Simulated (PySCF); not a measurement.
```xyz
21
charge 0, multiplicity 1
C    -3.3720    0.9659   -0.0160
C    -2.6691   -0.3683   -0.1759
O    -1.5643   -0.2975   -1.0431
C    -0.3739    0.1560   -0.4652
C     0.4514   -1.0174    0.0424
O     1.6063   -0.5696    0.7414
C     2.6869   -0.2707    0.0019
C     3.8236    0.2048    0.8587
O     2.7159   -0.3607   -1.1966
H    -2.7250    1.7109    0.4726
H    -4.2788    0.8569    0.5984
H    -3.6633    1.3615   -1.0002
H    -2.3706   -0.7665    0.8144
H    -3.3573   -1.1071   -0.6163
H     0.1980    0.6919   -1.2384
H    -0.5529    0.8625    0.3674
H    -0.1249   -1.6088    0.7678
H     0.7425   -1.6595   -0.8012
H     3.7283   -0.1511    1.8915
H     4.7721   -0.1228    0.4155
H     3.8197    1.3057    0.8664
```

Describe the molecule in this file.

The molecule is C₆H₁₂O₃. SMILES: `CCOCCOC(C)=O`. It has no ring. Among its groups: ether, ester. The point group is C1. Coordination: 5 C tetrahedral; 2 O bent; 1 C trigonal planar.

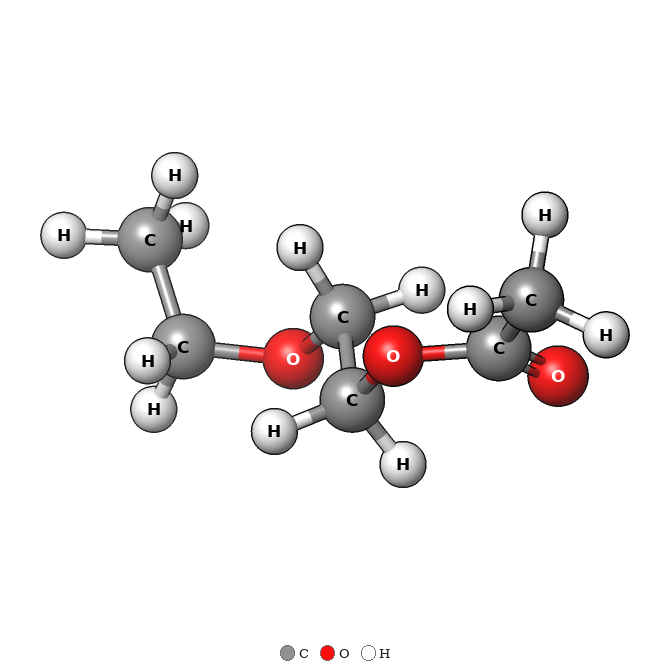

Source: calculation with PySCF.

The PBE0/pcSseg-1 NMR shielding run behind this (21 atoms in its input) took 2 min on one thread (processor not recorded).
